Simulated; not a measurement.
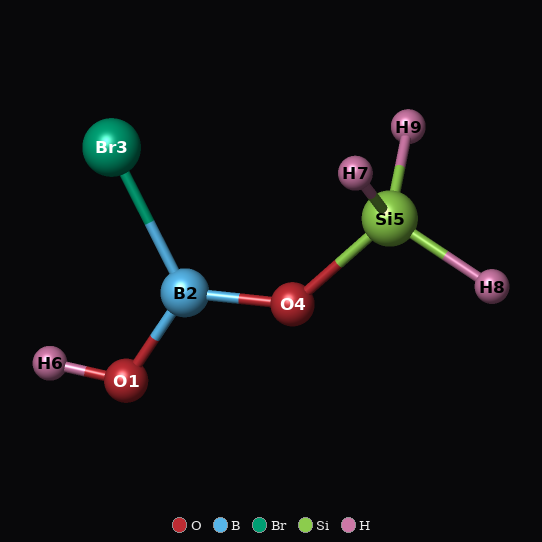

Harmonic vibrations computed with RKS PBE0-D4/def2-TZVP at a stationary point of the same level.

**Minimum or transition state?**

A minimum: no imaginary frequency, and the lowest mode lies at 77 cm⁻¹.

**How many vibrational modes are there, and where do they lie?**

21 modes: 77, 86, 105, 306, 346, 500, 543, 563, 721, 727, 821, 948, 955, 967, 1052, 1231, 1509, 2245, 2251, 2262, 3905 cm⁻¹.

The PBE0-D4/def2-TZVP vibrational analysis behind this (9 atoms in its input) took 67 s on one NVIDIA H100 GPU, with 2 threads of AMD EPYC 7R13. The host and GPU were shared, so the time is rough. The program was a development build.
